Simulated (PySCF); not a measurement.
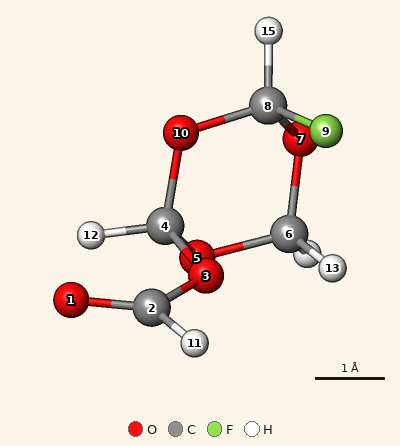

Fig. 1: The structure as given in the input (ball-and-stick view, seen at a tilt; atoms are numbered from 1 in the order of the input). Bond lengths as drawn: C–F 1.38 Å, C–H 1.09 to 1.10 Å and C–O 1.19 to 1.42 Å.

## NMR shielding calculation of C₄H₅FO₅

C₄H₅FO₅, computed with GIAO mPW1PW91/6-31G NMR shielding, non-relativistic, gas phase (PySCF 2.14.0).

The geometry comes from this level: GFN2-xTB. Figures and captions count atoms from 1; the log counts them from 0 in places.

The input:
```
{"job": {"kind": "nmr", "xc": "mPW1PW91", "basis": "6-31G", "pop": false}, "charge": 0, "multiplicity": 1}
O      3.170907    -0.562663     0.075919
C      2.521701     0.432464     0.086329
O      1.199822     0.524616    -0.086502
C      0.471755    -0.678899    -0.283049
O     -0.372975    -0.534226    -1.358141
C     -1.428958     0.349425    -1.062262
O     -2.145739    -0.094927     0.068528
C     -1.323051    -0.262635     1.142984
F     -0.933999     0.974622     1.613988
O     -0.202739    -1.023077     0.891003
H      2.913218     1.450078     0.234208
H      1.169051    -1.501077    -0.494025
H     -1.043806     1.366591    -0.893560
H     -2.116360     0.318415    -1.907307
H     -1.883241    -0.750717     1.949974
```

The first line tells a small driver script what to run in PySCF; the rest is the geometry in Å.

Hardware: 1 CPU thread, shared host.

Launched with:
```bash
OMP_NUM_THREADS=1 python <driver script> task.json out
```

Log:
```
coarse grid: 13960 points
cycle   1  E = -630.6871466848  dE =  2.519e+00  |g| = 1.316e+00  |ddm| = 4.121e+00
cycle   2  E = -630.0851286536  dE =  6.020e-01  |g| = 2.215e+00  |ddm| = 2.972e+00
cycle   3  E = -631.0055318185  dE = -9.204e-01  |g| = 4.658e-01  |ddm| = 2.085e+00
cycle   4  E = -631.0473705541  dE = -4.184e-02  |g| = 6.307e-02  |ddm| = 4.013e-01
cycle   5  E = -631.0479021036  dE = -5.315e-04  |g| = 3.181e-02  |ddm| = 6.283e-02
cycle   6  E = -631.0480924717  dE = -1.904e-04  |g| = 5.760e-03  |ddm| = 2.454e-02
cycle   7  E = -631.0480989097  dE = -6.438e-06  |g| = 1.699e-03  |ddm| = 6.669e-03
final grid: 139336 points
cycle   8  E = -630.9769982169  dE = -1.235e-05  |g| = 1.036e-02  |ddm| = 2.492e-02
cycle   9  E = -630.9769756600  dE =  2.256e-05  |g| = 1.510e-02  |ddm| = 1.860e-02
cycle  10  E = -630.9770182823  dE = -4.262e-05  |g| = 2.397e-03  |ddm| = 1.173e-02
cycle  11  E = -630.9770193936  dE = -1.111e-06  |g| = 2.398e-04  |ddm| = 1.926e-03
cycle  12  E = -630.9770194035  dE = -9.968e-09  |g| = 1.099e-04  |ddm| = 3.081e-04
cycle  13  E = -630.9770194058  dE = -2.287e-09  |g| = 3.686e-05  |ddm| = 1.166e-04
cycle  14  E = -630.9770194061  dE = -2.633e-10  |g| = 4.530e-06  |ddm| = 3.428e-05
```

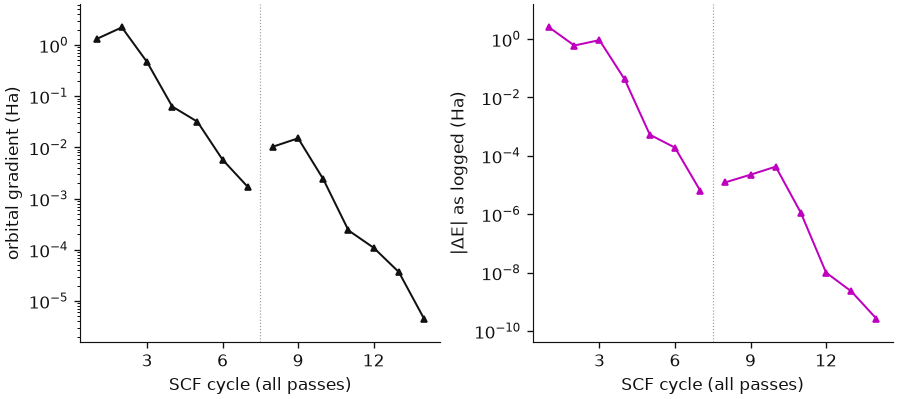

Fig. 2: Convergence of the self-consistent field: orbital gradient and size of the energy change against the SCF cycle. The dotted line marks the change from a coarse to the final integration grid. The first 7 cycles use a coarse grid, the final grid takes over at cycle 8, and the field converges after 14 cycles in all.

```
converged SCF energy = -630.9770194061

GIAO shielding tensors (ppm)
atom      isotropic    diamagn.    paramagn.     s11        s22        s33       span
  0 O      -93.232     393.649    -486.881   -385.606   -230.597    336.508    722.114
  1 C       49.832     248.272    -198.440    -53.882     98.998    104.379    158.261
  2 O       88.745     404.410    -315.664    -86.444    139.968    212.712    299.156
  3 C      104.652     239.049    -134.397     80.653    110.531    122.773     42.120
  4 O      236.960     395.023    -158.064    174.881    221.903    314.096    139.215
  5 C      122.585     242.145    -119.560    101.409    120.830    145.515     44.106
  6 O      229.673     398.127    -168.454    173.357    213.501    302.162    128.805
  7 C       90.812     234.971    -144.160     72.236     90.171    110.028     37.793
  8 F      286.381     473.699    -187.317    177.995    308.727    372.421    194.426
  9 O      197.569     397.840    -200.271    145.243    169.290    278.174    132.931
 10 H       24.389      25.580      -1.191     20.486     23.786     28.894      8.408
 11 H       25.500      29.113      -3.613     20.845     24.467     31.188     10.343
 12 H       26.564      26.619      -0.055     23.510     25.609     30.573      7.063
 13 H       27.592      28.630      -1.038     22.937     26.172     33.668     10.731
 14 H       26.586      27.233      -0.647     22.954     23.592     33.211     10.257
```

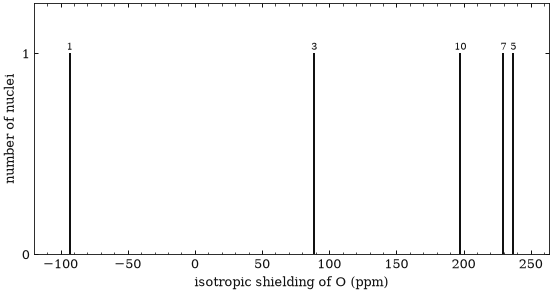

Fig. 3: Isotropic shieldings of the oxygen nuclei in this fixed geometry, labelled by atom number; shielding grows to the right, so chemical shift grows to the left. The least shielded is O1 (−93.2 ppm), the most shielded O5 (237.0 ppm).

Results in brief:

- outcome: converged
- total energy: −630.977019 hartree
- HOMO: −8.75 eV
- LUMO: −0.46 eV
- dipole moment: 2.00 D
- isotropic shielding, O: −93.2 to 237.0 ppm
- isotropic shielding, C: 49.8 to 122.6 ppm
- isotropic shielding, F: 286.4 ppm
- isotropic shielding, H: 24.4 to 27.6 ppm
- wall time: 19 s
- peak memory: 0.59 GiB

Notes:

Settings chosen away from the usual ones: mPW1PW91/6-31G.

Hardware used: one thread of Arm Neoverse N1. The machine was shared with other jobs.
